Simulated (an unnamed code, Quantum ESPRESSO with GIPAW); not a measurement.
# The ³¹P spectrum of CaP₂O₆ glass and what it is made of

Phosphate glass of composition Ca₃P₆O₁₈, as a cell of 27 atoms that classical molecular dynamics quenched from the melt and PBE relaxed. GIPAW shieldings (PBE, Quantum ESPRESSO) of its 6 P atoms became shifts by a line fitted to 6 measured values of crystals (zero: 85 % H₃PO₄ in water), with a scatter of 0.9 ppm. The spectrum is drawn for fast spinning at 9.4 T, each atom's line broadened by 4 ppm. The legend counts the atoms of each kind, Qⁿ having n bridging oxygens.

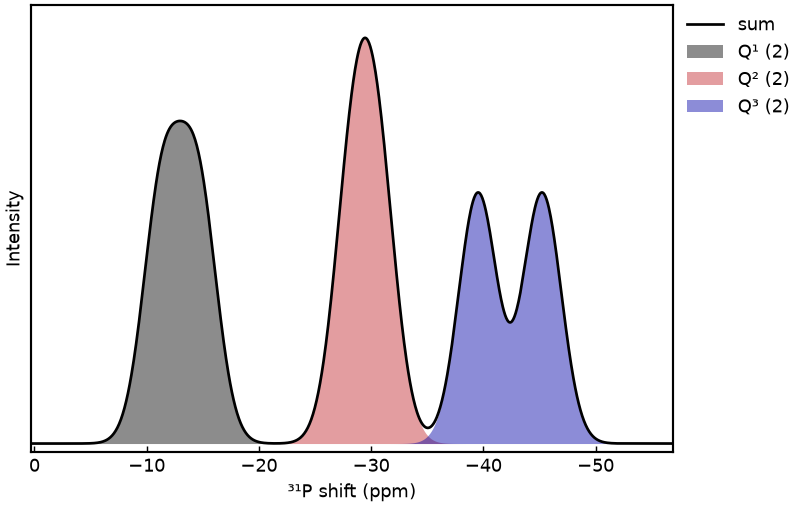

On average the isotropic shift is −13.0 ppm for Q¹, −29.5 ppm for Q² and −42.4 ppm for Q³. Each atom has its own shift. A real glass has so many that they merge into a smooth band; with 6 atoms single humps mean little. With so few atoms and so fast a quench the model tells how the surroundings show in the spectrum, not how common each is in a real glass.

Values given without a source come from calculations.

Wall times in the study that this comes from, which may hold more runs than are used here (PBE, CaP2O6, 27 atoms, k-mesh 2×2×2), on shared hosts:

| program | run | cutoff | hardware | wall time |
| --- | --- | --- | --- | --- |
| unnamed code | cell relaxation | 420 eV | 4 threads of Arm Neoverse V2 | 1.9 min |
| unnamed code | SCF and fields at the nuclei | 420 eV | 4 threads of Arm Neoverse V2 | 9.5 s |

Each time is that of one step. Some steps read the files of earlier runs, which need not all be listed here.

[This study's Quantum ESPRESSO runs used a patched development version (8.0dev).]
